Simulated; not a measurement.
**Single-point calculation of CH7NOSSi (charge +1)**

The run: single-point calculation of CH7NOSSi, charge +1, multiplicity 2. Method and program: UKS wB97X-V/6-31G*.

The geometry comes from this level: PBE0-D4/def2-TZVP.

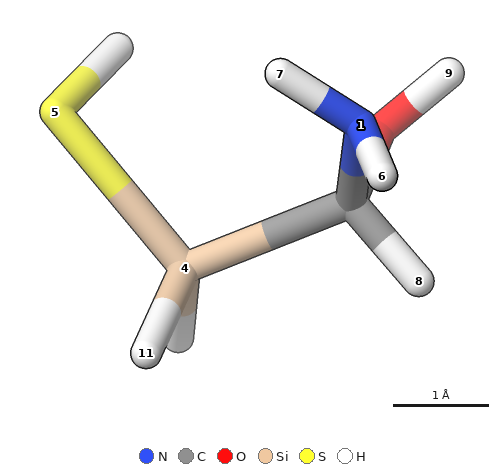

Fig. 1: The structure as given in the input (stick view, seen at a tilt; atoms are numbered from 1 in the order of the input).

The input:
```yaml
crystal:
  periodic: [true, true, true]
  atoms:
    - {symbol: N, position_ang: [-1.187266, -0.036553, 1.074732]}
    - {symbol: C, position_ang: [0.059503, -0.578058, 0.590667]}
    - {symbol: O, position_ang: [1.143769, 0.053943, 1.245762]}
    - {symbol: Si, position_ang: [0.374137, -0.303067, -1.268609]}
    - {symbol: S, position_ang: [0.093858, 1.779329, -1.667122]}
    - {symbol: H, position_ang: [-1.947147, -0.698626, 1.005389]}
    - {symbol: H, position_ang: [-1.443864, 0.818377, 0.592342]}
    - {symbol: H, position_ang: [0.052029, -1.656293, 0.812754]}
    - {symbol: H, position_ang: [0.855875, 0.195260, 2.156026]}
    - {symbol: H, position_ang: [1.722624, -0.772007, -1.677595]}
    - {symbol: H, position_ang: [-0.669131, -0.998636, -2.066829]}
    - {symbol: H, position_ang: [1.022813, 2.141231, -0.763315]}
basis:
  gaussian: {orbitals: "6-31G*"}
total_charge: 1
magnetization: {spin_polarized: true, initial_magnetization: 1}
hamiltonian: {xc: {name: wB97X-V}}
scf: {lower_state_search: off}
output: {forces: true}
```

Command:
```bash
dft run in.yaml --threads 4 --pin off --events-out ev --progress --plain --max-ram 10444MiB
```

Output:
```
Error: YAML parse error: error: line 2 column 3: crystal: missing field `lattice` (a structure is typed as `lattice` and `atoms`, a molecule's as `atoms` in Å alone, or read from a run's directory, `checkpoint`)
 --> <input>:2:3
  |
1 | crystal:
2 |   periodic: [true, true, true]
  |   ^ crystal: missing field `lattice` (a structure is typed as `lattice` and `atoms`, a molecule's as `atoms` in Å alone, or read from a run's directory, `checkpoint`)
3 |   atoms:
4 |     - {symbol: N, position_ang: [-1.187266, -0.036553, 1.074732]}
  |
```

What the run reported:

```json
{"quantity": "outcome", "value": "refused by the program"}
{"quantity": "hardware", "value": "4 threads of Arm Neoverse V2, 23 GiB of memory available, shared host"}
```

What went wrong:

This input holds a deliberate fault: periodic. The program refused the input: “YAML parse error: error: line 2 column 3: crystal: missing field `lattice` (a structure is typed as `lattice` and `atoms`, a molecule's as `atoms` in Å alone, or read from a run's directory, `checkpoint`) --> <input>:2:3 | 1 | crystal: 2 | periodic: [true, true, true] | ^ crystal: missing field `lattice` (a structure …”

Run time: the run behind this (12 atoms in its input) lasted 0.05 s of wall time on 4 threads of Arm Neoverse V2. The machine was shared, and the program was a development build.
